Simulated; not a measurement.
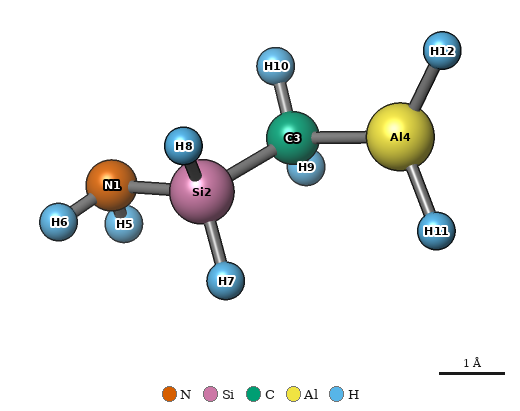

Starting structure of CH₈AlNSi (coarse preliminary run). A ball-and-stick model, seen from a free direction.

The start comes from a force field.

Level of theory: RKS PBE-D4/def2-SVP.

Input file:
```yaml
crystal:
  periodic: [false, false, false]
  atoms:
    - {symbol: N, position_ang: [-0.896200, 2.141000, 0.213900]}
    - {symbol: Si, position_ang: [-0.801400, 0.401900, 0.271500]}
    - {symbol: C, position_ang: [0.911100, -0.091300, -0.193900]}
    - {symbol: Al, position_ang: [1.183000, -2.064900, -0.110300]}
    - {symbol: H, position_ang: [-0.777700, 2.455400, -0.809100]}
    - {symbol: H, position_ang: [-1.941300, 2.429400, 0.415200]}
    - {symbol: H, position_ang: [-1.717800, -0.199900, -0.671400]}
    - {symbol: H, position_ang: [-1.064300, -0.039700, 1.628100]}
    - {symbol: H, position_ang: [1.177400, 0.275900, -1.164600]}
    - {symbol: H, position_ang: [1.659200, 0.365600, 0.559600]}
    - {symbol: H, position_ang: [0.171500, -2.984400, -1.014500]}
    - {symbol: H, position_ang: [2.173500, -2.744100, 0.909500]}
basis:
  gaussian: {orbitals: def2-SVP}
hamiltonian: {xc: pbe, dispersion: d4}
relax: {f_tol: 0.03, max_steps: 200}
```

Command:
```bash
dft run in.yaml --threads 4 --pin off --events-out ev --progress --plain --max-ram 10444MiB
```

### Where does the relaxation end?

After 10 accepted moves (11 points after the start) the energy has fallen by 0.436 eV. Largest force component: 2.4 eV/Å at the start, 0.028 eV/Å at the end. The line search rejected the trial step at point 3 of the run, counted from 0. H11 moves most after the best rigid fit: 0.66 Å. Largest moves by element: H 0.66 Å, C 0.19 Å, Si 0.10 Å, N 0.08 Å, Al 0.07 Å. Some distances before and after: N1–H6 1.103 → 1.025 Å, Si2–H7 1.446 → 1.518 Å, Si2–H8 1.451 → 1.510 Å, N1–H5 1.077 → 1.025 Å. Bond angles that change, for instance: Si2–N1–H5 108.5° → 117.0°, H5–N1–H6 101.6° → 109.2°, H7–Si2–H8 111.6° → 106.3°. Among other motions, groups turn about C3–Al4 by about 30°. Cost: 15 s on 4 threads of Arm Neoverse V1 (shared host).

The structure at the end:

```xyz
12

N    -0.8864    2.1509    0.2919
Si   -0.8613    0.4021    0.1893
C     0.8456   -0.1815   -0.3538
Al    1.1938   -2.0877   -0.0465
H    -0.6653    2.6707   -0.5631
H    -1.6975    2.5811    0.7469
H    -1.8743   -0.2293   -0.7480
H    -1.2025   -0.0897    1.5753
H     0.9513    0.0458   -1.4381
H     1.5890    0.4241    0.2105
H     0.7856   -3.1825   -1.1470
H     1.8991   -2.5590    1.3166
```

After the run, drawn alike:

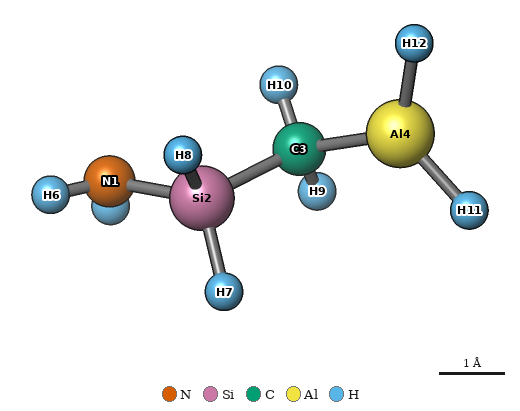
